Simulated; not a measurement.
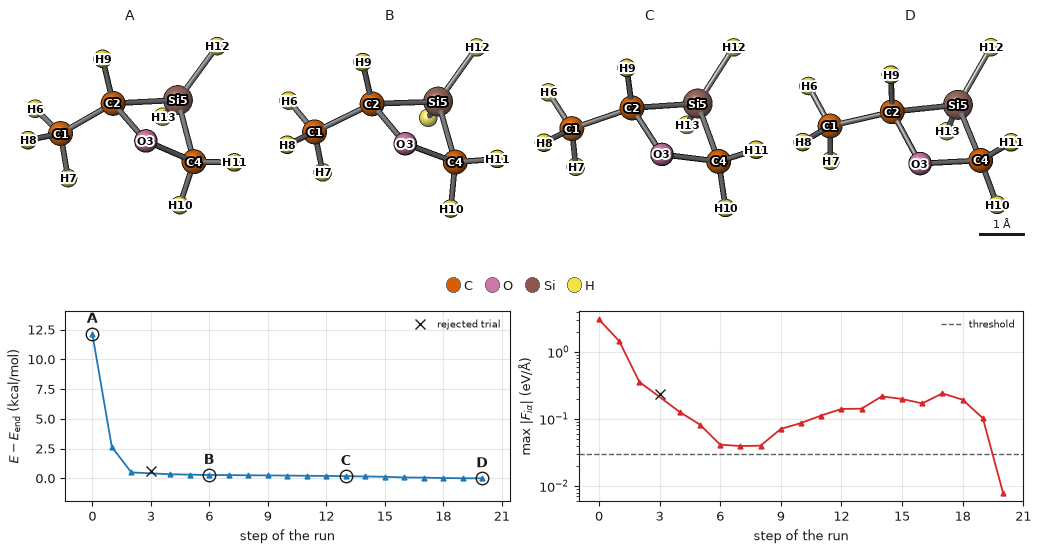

Frames of a relaxation of C3H8OSi (coarse preliminary run), marked on the history of the run. Style: ball-and-stick. Shown at a tilt.

The start comes from a force field.

Method: RKS PBE-D4/def2-SVP.

Input file:
```yaml
crystal:
  periodic: [false, false, false]
  atoms:
    - {symbol: C, position_ang: [-1.452700, 0.706300, 0.187400]}
    - {symbol: C, position_ang: [-0.462100, -0.248900, 0.634300]}
    - {symbol: O, position_ang: [-0.355500, -1.338300, -0.312600]}
    - {symbol: C, position_ang: [0.923400, -0.896900, -1.022900]}
    - {symbol: Si, position_ang: [1.344000, 0.190100, 0.374800]}
    - {symbol: H, position_ang: [-1.511600, 1.650500, 0.822200]}
    - {symbol: H, position_ang: [-1.312500, 1.089800, -0.850700]}
    - {symbol: H, position_ang: [-2.461200, 0.319900, 0.213600]}
    - {symbol: H, position_ang: [-0.663200, -0.605200, 1.684300]}
    - {symbol: H, position_ang: [0.587100, -0.410300, -1.933700]}
    - {symbol: H, position_ang: [1.515400, -1.740500, -1.203700]}
    - {symbol: H, position_ang: [2.300600, -0.396900, 1.397400]}
    - {symbol: H, position_ang: [1.568600, 1.645600, 0.024400]}
basis:
  gaussian: {orbitals: def2-SVP}
hamiltonian: {xc: pbe, dispersion: d4}
relax: {f_tol: 0.03, max_steps: 200}
```

Run as
```bash
dft run in.yaml --threads 4 --pin off --events-out ev --progress --plain --max-ram 10444MiB
```

Q: Describe the path.

A: The energy falls by 12.1 kcal/mol in 19 accepted moves (20 points after the start). The largest force component goes from 3 to 0.0079 eV/Å. The line search rejected the trial step at point 3 of the run, counted from 0. The atom that moves furthest after the best rigid fit is H10 (0.86 Å). Largest moves by element: H 0.86 Å, O 0.64 Å, C 0.30 Å, Si 0.14 Å. Near-neighbour distances that change, for instance: C4–Si5 1.820 → 1.915 Å, O3–C4 1.528 → 1.447 Å, C4–H11 1.046 → 1.117 Å, C1–C2 1.447 → 1.516 Å. Bond angles that change, for instance: H12–Si5–H13 115.7° → 109.2°, C2–Si5–H12 115.0° → 121.0°, O3–C4–H10 105.1° → 110.8°. Among other motions, torsion angles change about O3–C4 by about 40°, C2–O3 by about 35°, C2–Si5 by about 30°. The run took 28 s on 4 threads of Arm Neoverse V1, with other jobs on the host. From step 0 to 6: H6 moves most (0.28 Å), energy −11.9 kcal/mol. From step 6 to 13: H10 moves most (0.34 Å), energy −0.10 kcal/mol. From step 13 to 20: O and H atoms move most (0.28 Å), energy −0.18 kcal/mol.
